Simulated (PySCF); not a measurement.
C6H12Si (Si(vinyl)2Me2)

Input file:

```
{"job": {"kind": "uv", "xc": "PBE0", "basis": "def2-SVPD", "ip": false, "nstates": 10}, "charge": 0, "multiplicity": 1}
Si    -0.403970    -0.017197    -0.268950
C     -0.421475    -0.080350     1.609677
C      0.558734    -0.562809     2.383117
H     -1.331446     0.274932     2.115247
H      1.495450    -0.939501     1.956724
H      0.474333    -0.605748     3.475288
C      1.360602     0.016544    -0.918294
C      2.395781     0.617642    -0.319460
H      1.552071    -0.468268    -1.886708
H      2.288227     1.123681     0.646908
H      3.398015     0.635415    -0.763350
C     -1.312988     1.534091    -0.828706
H     -0.790693     2.436848    -0.475337
H     -2.341364     1.555985    -0.433323
H     -1.370268     1.584542    -1.927342
C     -1.268778    -1.539031    -0.961466
H     -2.321654    -1.581066    -0.641288
H     -0.772570    -2.458829    -0.614761
H     -1.250778    -1.533401    -2.063345
```

Launched as:

```sh
OMP_NUM_THREADS=1 python probes_run.py task.json out
```

Geometry: PBE0-D3(BJ)/def2-SVP.

Computed with PBE0/def2-SVPD, SCF density, gas phase (PySCF).

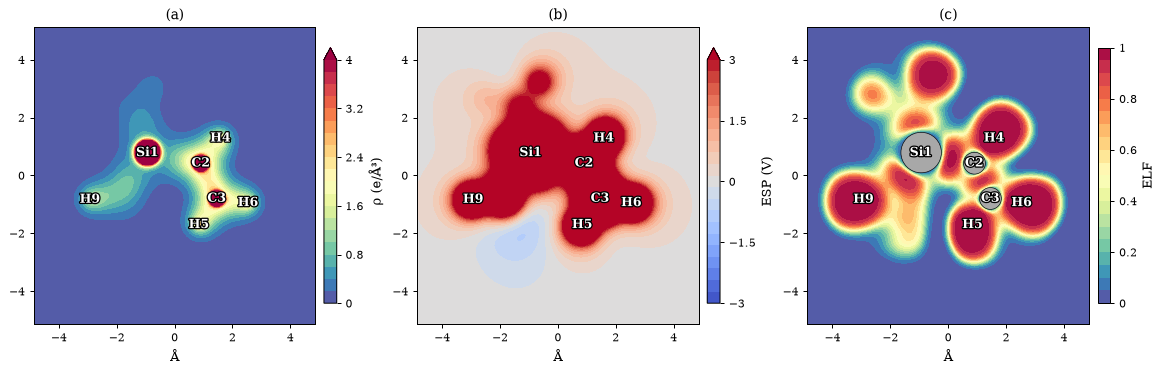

Figure 1. (a) electron density; (b) electrostatic potential; (c) ELF on the plane of atoms C2, C3 and H5. Grey discs cover the atomic cores in the ELF map.

Question: What do the fields say about this system?

Answer: The plane passes through Si, C and H nuclei. C–C (1.34 Å): ρ at the midpoint is about 2.2 e/Å³; the ELF peaks at about 0.90 between the atoms (a multiple bond). C–Si (1.88 Å): ρ at the midpoint is about 0.95 e/Å³; the ELF peaks at about 1 between the atoms; a covalent bond. C–H (1.10 Å): ρ is about 1.9 e/Å³ halfway; the ELF climbs to about 1 towards the hydrogen, as it does in any bond to H (an ordinary covalent bond to hydrogen). In this plane, outside the dense part of the molecule, the potential is most negative (−0.7 V) near C7, which lies off the plane.

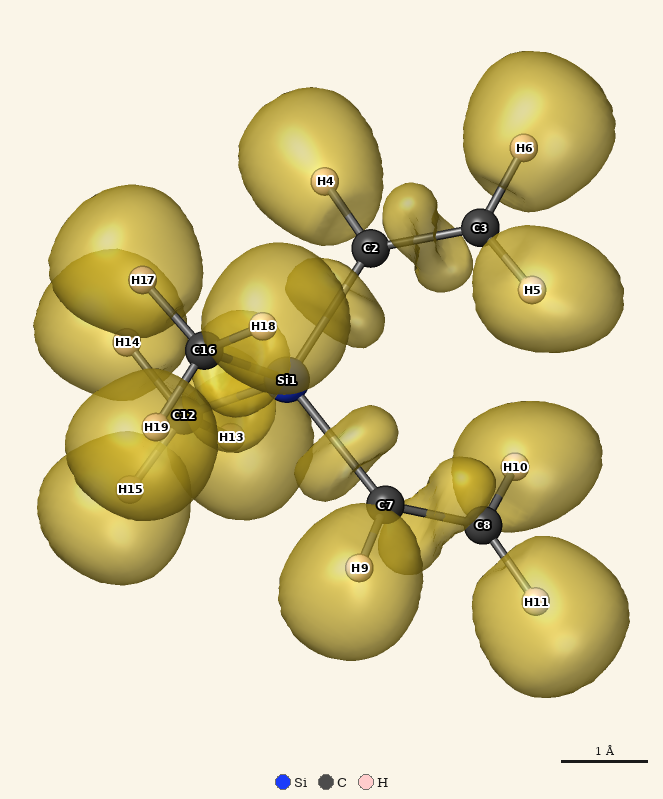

Figure 2. Isosurface of the ELF at 0.8 (yellow), seen at a tilt. Only the valence region is drawn (cores and ρ < 0.01 e/Å³ removed).

Question: Identify the bonds, lone pairs and shells in this picture.

Answer: The ELF exceeds this value in two regions between bonded C–C atoms (shared pairs), four regions between bonded C–Si atoms (shared pairs) and twelve regions around hydrogen nuclei.

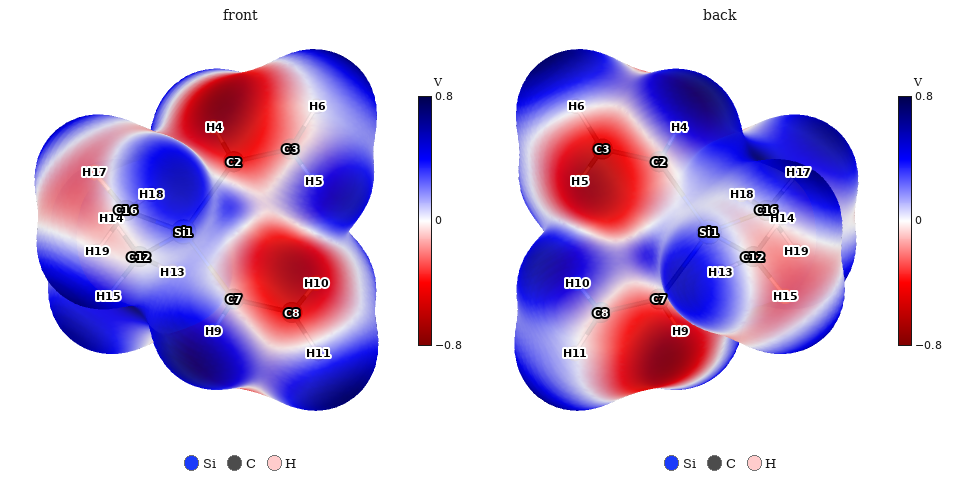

Figure 3. The molecular electrostatic potential painted on the density surface at 0.002 e/bohr³, seen from the front and from behind; red is negative and blue positive.

Question: Describe the electrostatic potential map.

Answer: The most negative region (about −0.7 V) lies over the π face of C2, C3, C7 and C8, the most positive (about +0.7 V) over the H and Si atoms.

Timing: the TDDFT PBE0/def2-SVPD run behind this (19 atoms in its input) needed 1.9 min on one thread of AMD EPYC, with a peak memory of 0.99 GiB. The host was shared, so the time is rough.
